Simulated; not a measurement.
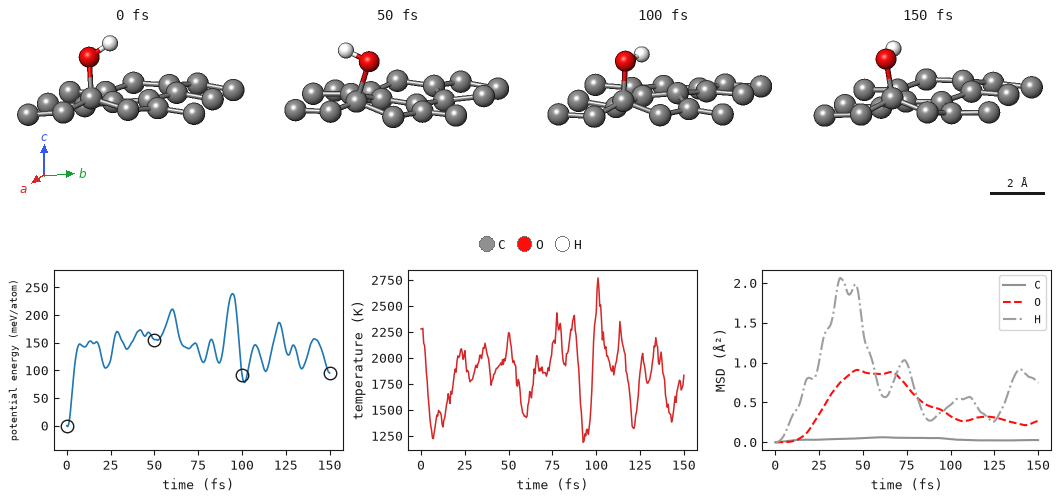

Molecular dynamics of OH on graphene monolayer (20 atoms in the cell), 150 fs long. It starts from the last geometry of an earlier run, with fresh velocities. Frames and the history of the run. The picture is a ball-and-stick view of the simulation cell, with the vacuum cut short, seen slightly off an axis. Atoms that leave the cell re-enter on the other side. Bonds to atoms that aren't drawn are left out.

Method: DFT LDA, scalar-relativistic, plane waves, PAW. Settings: plane-wave cutoff 420 eV; k-point mesh 2 × 2 × 1; Fermi-Dirac smearing 0.02 eV; spin collinear; Langevin thermostat (NVT); set temperature 2400 K; time step 0.5 fs; friction 0.01 per fs.

### What do the frames and curves show?

The mean temperature in the second half is 1902 K (standard deviation 334 K). The potential energy in the second half lies on average 139 meV per atom above the first frame. In the second half of the run the atoms are, in the root-mean-square, this far from where they began (common drift taken out): H 0.74 Å, O 0.59 Å, C 0.19 Å. Against the typical shortest distance between atoms in the first frame, about 1.4 Å, the O and H atoms make wide excursions, while the C atoms stay at their sites; the run is too short to say whether this is diffusion.

Limits of the set-up: the k-point mesh is coarse for a cell with partly filled bands; the periodic images lie only 7.4 Å apart, so the values are limited by the cell's size.

Cost: 24 min on 2 threads of AMD EPYC 9R45 96-Core Processor (Zen 5), on a shared host, peak memory 1.1 GiB.
